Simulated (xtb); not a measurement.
# Geometry relaxation, with input and output: GeNH3F (part 1 of 2)

System: GeNH3F, multiplicity 2.
Method: GFN2-xTB, ALPB solvent ch2cl2 (xtb 6.7.1).

The geometry was optimised with GFN2-xTB.

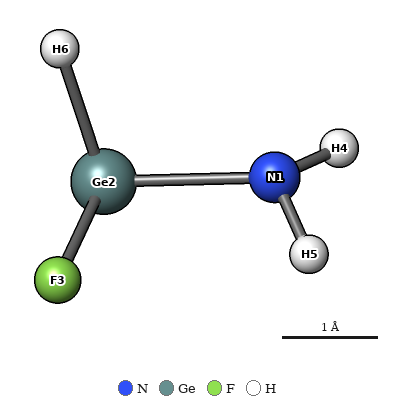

The structure as given in the input (ball-and-stick view, seen at a tilt; atoms are numbered from 1 in the order of the input). Sticks mark near contacts.

### Input (struc.tmol)
```
$coord
     -0.984131571183      0.689693343705     -1.177582834561  n
      0.088269107281     -0.507599334336      1.927104907371  ge
      2.138735336068     -2.920930773573      0.653297218544  f
     -2.520686780377      1.813286702885     -1.299224505203  h
     -1.030033018750     -0.586382016471     -2.599091517288  h
      2.307828029699      1.511950975052      2.495496731136  h
$end
```

### File xtb.inp
```
$gbsa
   gbsagrid=tight
$end
```

Run on 1 thread of Intel Xeon @ 2.70GHz, 189 GiB of memory available, shared host.

Launched with:
```bash
xtb struc.tmol --alpb ch2cl2 -u 1 --gfn 2 --input xtb.inp -o > run.log
```

### What the program printed
```
* xtb version 6.7.1
   ID    Z sym.   atoms
    1    7 n      1
    2   32 ge     2
    3    9 f      3
    4    1 h      4-6

           -------------------------------------------------
          |                Calculation Setup                |
           -------------------------------------------------

          program call               : xtb struc.tmol --alpb ch2cl2 -u 1 --gfn 2 --input xtb.inp -o
          coordinate file            : struc.tmol
          omp threads                :                     1

           -------------------------------------------------
          |                 G F N 2 - x T B                 |
           -------------------------------------------------

      * Hamiltonian:
        H0-scaling (s, p, d)           1.850000    2.230000    2.230000
        zeta-weighting                 0.500000
      * Dispersion:
        s8                             2.700000
        a1                             0.520000
        a2                             5.000000
        s9                             5.000000
      * Repulsion:
        kExp                           1.500000    1.000000
        rExp                           1.000000
      * Coulomb:
        alpha                          2.000000
        third order                    shell-resolved
        anisotropic                    true
        a3                             3.000000
        a5                             4.000000
        cn-shift                       1.200000
        cn-exp                         4.000000
        max-rad                        5.000000

      * Solvation model:               ALPB
        Solvent                        ch2cl2
        Parameter file                 internal GFN2-xTB/ALPB
        Dielectric constant                8.9300E+00
        Reference state                gsolv [1 M gas/solution]
        Free energy shift                  4.1487E-03 Eh       2.6033E+00 kcal/mol
        Temperature                        2.9815E+02 K
        Density                            1.3300E+00 kg/L
        Solvent mass                       8.4930E+01 g/mol
        Interaction kernel             P16
        Born radius scaling (c1)           1.5691E+00
        Born radii integrator          GBOBC
        Born offset                        0.0000E+00 a0       0.0000E+00 AA
        H-bond correction              false
        Ion screening                  false
        Surface tension                    1.0000E-05 Eh       1.5569E+01 dyn/cm
        Grid points                               974 per atom

          ...................................................
          :                      SETUP                      :
          :.................................................:
          :  # basis functions                  21          :
          :  # atomic orbitals                  20          :
          :  # shells                           10          :
          :  # electrons                        19          :
          :  max. iterations                   250          :
          :  Hamiltonian                  GFN2-xTB          :
          :  restarted?                      false          :
          :  GBSA solvation                   true          :
          :  PC potential                    false          :
          :  electronic temp.          300.0000000     K    :
          :  accuracy                    1.0000000          :
          :  -> integral cutoff          0.2500000E+02      :
          :  -> integral neglect         0.1000000E-07      :
          :  -> SCF convergence          0.1000000E-05 Eh   :
          :  -> wf. convergence          0.1000000E-03 e    :
          :  Broyden damping             0.4000000          :
          :  net charge                          0          :
          :  unpaired electrons                  1          :
          ...................................................

 iter      E             dE          RMSdq      gap      omega  full diag
   1    -10.4571320 -0.104571E+02  0.110E+01    3.03       0.0  T
   2    -10.6615977 -0.204466E+00  0.131E+01    6.40       1.0  T
   3    -11.1304023 -0.468805E+00  0.561E+00    5.96       1.0  T
   4    -11.1684713 -0.380690E-01  0.328E+00    5.86       1.0  T
   5    -11.1743962 -0.592486E-02  0.132E+00    5.46       1.0  T
   6    -11.1841006 -0.970442E-02  0.446E-01    5.71       1.0  T
   7    -11.1845487 -0.448119E-03  0.145E-01    5.64       1.0  T
   8    -11.1845858 -0.371123E-04  0.376E-02    5.65       1.1  T
   9    -11.1845865 -0.692066E-06  0.190E-02    5.65       2.2  T
  10    -11.1845877 -0.120767E-05  0.417E-03    5.65       9.8  T
  11    -11.1845877 -0.150404E-07  0.110E-03    5.65      37.0  T
  12    -11.1845877  0.528274E-09  0.759E-04    5.65      53.8  T
  13    -11.1845877 -0.968171E-09  0.341E-04    5.65     119.6  T

   *** convergence criteria satisfied after 13 iterations ***

         #    Occupation            Energy/Eh            Energy/eV
      -------------------------------------------------------------
         1        2.0000           -0.7731630             -21.0388
       ...           ...                  ...                  ...
         4        2.0000           -0.5258164             -14.3082
         5        2.0000           -0.4857769             -13.2187
         6        2.0000           -0.4783157             -13.0156
         7        2.0000           -0.4719694             -12.8429
         8        2.0000           -0.4501902             -12.2503
         9        2.0000           -0.4302492             -11.7077
        10        1.0000           -0.3649085              -9.9297 (HOMO)
        11                         -0.1571412              -4.2760 (LUMO)
        12                         -0.1327521              -3.6124
        13                          0.0050445               0.1373
        14                          0.0249322               0.6784
        15                          0.0421053               1.1457
       ...                                ...                  ...
        20                          0.8141139              22.1532
      -------------------------------------------------------------
                  HL-Gap            0.2077673 Eh            5.6536 eV
             Fermi-level           -0.3293018 Eh           -8.9608 eV

 SCC (total)                   0 d,  0 h,  0 min,  0.006 sec
 SCC setup                      ...        0 min,  0.001 sec ( 11.369%)
 Dispersion                     ...        0 min,  0.000 sec (  0.795%)
 classical contributions        ...        0 min,  0.000 sec (  0.214%)
 integral evaluation            ...        0 min,  0.001 sec ( 15.146%)
 iterations                     ...        0 min,  0.003 sec ( 50.209%)
 molecular gradient             ...        0 min,  0.001 sec ( 20.006%)
 printout                       ...        0 min,  0.000 sec (  2.049%)

         :::::::::::::::::::::::::::::::::::::::::::::::::::::
         ::                     SUMMARY                     ::
         :::::::::::::::::::::::::::::::::::::::::::::::::::::
         :: total energy             -11.137459202060 Eh    ::
         :: total w/o Gsasa/hb       -11.134347201938 Eh    ::
         :: gradient norm              0.009376733254 Eh/a0 ::
         :: HOMO-LUMO gap              5.653636093680 eV    ::
         ::.................................................::
         :: SCC energy               -11.184587487739 Eh    ::
         :: -> isotropic ES            0.020514034863 Eh    ::
         :: -> anisotropic ES          0.000506372897 Eh    ::
         :: -> anisotropic XC          0.002233268715 Eh    ::
         :: -> dispersion             -0.002166099070 Eh    ::
         :: -> Gsolv                  -0.008552953017 Eh    ::
         ::    -> Gelec               -0.005440952894 Eh    ::
         ::    -> Gsasa               -0.007260697483 Eh    ::
         ::    -> Ghb                  0.000000000000 Eh    ::
         ::    -> Gshift               0.004148697361 Eh    ::
         :: repulsion energy           0.047128285679 Eh    ::
         :: add. restraining           0.000000000000 Eh    ::
         :: total charge              -0.000000000000 e     ::
         :::::::::::::::::::::::::::::::::::::::::::::::::::::

      -----------------------------------------------------------
     |                   =====================                   |
     |                        A N C O P T                        |
     |                   =====================                   |
     |               Approximate Normal Coordinate               |
     |                Rational Function Optimizer                |
      -----------------------------------------------------------
      -----------------------------------------------------------
     |                   =====================                   |
     |                        A N C O P T                        |
     |                   =====================                   |
     |               Approximate Normal Coordinate               |
     |                Rational Function Optimizer                |
      -----------------------------------------------------------

          ...................................................
          :                      SETUP                      :
          :.................................................:
          :   optimization level            normal          :
          :   max. optcycles                   200          :
          :   ANC micro-cycles                  20          :
          :   degrees of freedom                12          :
          :.................................................:
          :   RF solver                   davidson          :
          :   write xtbopt.log                true          :
          :   linear?                        false          :
          :   energy convergence         0.5000000E-05 Eh   :
          :   grad. convergence          0.1000000E-02 Eh/α :
          :   maxmium RF displ.          1.0000000          :
          :   Hlow (freq-cutoff)         0.1000000E-01      :
          :   Hmax (freq-cutoff)         5.0000000          :
          :   S6 in model hess.         20.0000000          :
          ...................................................

generating ANC from exact Hessian ...
Using Lindh-Hessian (1995)
 Shifting diagonal of input Hessian by    3.8437656455919738E-003
 Lowest  eigenvalues of input Hessian
    0.000000    0.000000    0.000000    0.000000    0.000000    0.000000
    0.010000    0.011358    0.017698    0.022856    0.066559    0.082795
    0.214338    0.267042    0.500704    0.803595    1.240420    1.316080
 Highest eigenvalues
    0.214338    0.267042    0.500704    0.803595    1.240420    1.316080

........................................................................
.............................. CYCLE    1 ..............................
........................................................................

 iter      E             dE          RMSdq      gap      omega  full diag
   1    -11.1845877 -0.111846E+02  0.138E-04    5.65       0.0  T
   2    -11.1845877 -0.121947E-10  0.120E-04    5.65     339.8  T
   3    -11.1845877 -0.441869E-10  0.367E-05    5.65    1112.5  T
     SCC iter.                  ...        0 min,  0.001 sec
     gradient                   ...        0 min,  0.001 sec
 * total energy  :   -11.1374592 Eh     change       -0.4150813E-09 Eh
   gradient norm :     0.0093758 Eh/α   predicted     0.0000000E+00 (-100.00%)
   displ. norm   :     0.0455857 α      lambda       -0.1422576E-03
   maximum displ.:     0.0351281 α      in ANC's #3, #1, #4, ...

........................................................................
.............................. CYCLE    2 ..............................
........................................................................

 iter      E             dE          RMSdq      gap      omega  full diag
   1    -11.1842880 -0.111843E+02  0.353E-01    5.59       0.0  T
   2    -11.1842950 -0.697922E-05  0.197E-01    5.60       1.0  T
   3    -11.1842848  0.102111E-04  0.836E-02    5.59       1.0  T
   4    -11.1842886 -0.383467E-05  0.458E-02    5.60       1.0  T
   5    -11.1842974 -0.878837E-05  0.746E-03    5.60       5.5  T
   6    -11.1842974 -0.214074E-07  0.113E-03    5.59      36.2  T
   7    -11.1842974  0.102116E-09  0.302E-04    5.60     135.0  T
   8    -11.1842974 -0.148260E-09  0.126E-04    5.59     324.8  T
     SCC iter.                  ...        0 min,  0.001 sec
     gradient                   ...        0 min,  0.001 sec
 * total energy  :   -11.1375626 Eh     change       -0.1033786E-03 Eh
   gradient norm :     0.0065266 Eh/α   predicted    -0.7127779E-04 ( -31.05%)
   displ. norm   :     0.0467623 α      lambda       -0.1574231E-03
   maximum displ.:     0.0352864 α      in ANC's #1, #10, #4, ...

........................................................................
.............................. CYCLE    3 ..............................
........................................................................

 iter      E             dE          RMSdq      gap      omega  full diag
   1    -11.1837668 -0.111838E+02  0.178E-01    5.52       0.0  T
   2    -11.1837805 -0.137095E-04  0.108E-01    5.53       1.0  T
   3    -11.1837818 -0.129864E-05  0.722E-02    5.53       1.0  T
   4    -11.1837731  0.871857E-05  0.521E-02    5.54       1.0  T
   5    -11.1837832 -0.101243E-04  0.120E-02    5.53       3.4  T
   6    -11.1837833 -0.889152E-07  0.262E-03    5.53      15.6  T
   7    -11.1837833 -0.469304E-08  0.177E-04    5.53     230.1  T
   8    -11.1837833 -0.258016E-10  0.774E-05    5.53     527.2  T
     SCC iter.                  ...        0 min,  0.002 sec
     gradient                   ...        0 min,  0.001 sec
 * total energy  :   -11.1376606 Eh     change       -0.9803593E-04 Eh
   gradient norm :     0.0023954 Eh/α   predicted    -0.7888503E-04 ( -19.53%)
   displ. norm   :     0.0344329 α      lambda       -0.3570187E-04
   maximum displ.:     0.0305294 α      in ANC's #2, #10, #4, ...

........................................................................
.............................. CYCLE    4 ..............................
........................................................................

 iter      E             dE          RMSdq      gap      omega  full diag
   1    -11.1837913 -0.111838E+02  0.149E-01    5.52       0.0  T
   2    -11.1837938 -0.241919E-05  0.110E-01    5.52       1.0  T
   3    -11.1837919  0.187591E-05  0.417E-02    5.52       1.0  T
   4    -11.1837906  0.127419E-05  0.327E-02    5.53       1.2  T
   5    -11.1837945 -0.385758E-05  0.520E-03    5.52       7.8  T
   6    -11.1837945 -0.823485E-08  0.104E-03    5.52      39.4  T
   7    -11.1837945 -0.518751E-09  0.240E-04    5.52     170.0  T
   8    -11.1837945 -0.950280E-10  0.559E-05    5.52     730.6  T
     SCC iter.                  ...        0 min,  0.002 sec
     gradient                   ...        0 min,  0.001 sec
 * total energy  :   -11.1376804 Eh     change       -0.1973898E-04 Eh
   gradient norm :     0.0010114 Eh/α   predicted    -0.1787355E-04 (  -9.45%)
   displ. norm   :     0.0138432 α      lambda       -0.3982595E-05
   maximum displ.:     0.0085996 α      in ANC's #4, #3, #5, ...
```

Timing: the xtb run behind this (6 atoms in its input) took 0.095 s of wall time on one thread of Intel Xeon at 2.7 GHz. The machine was shared with other jobs, which can slow a run.
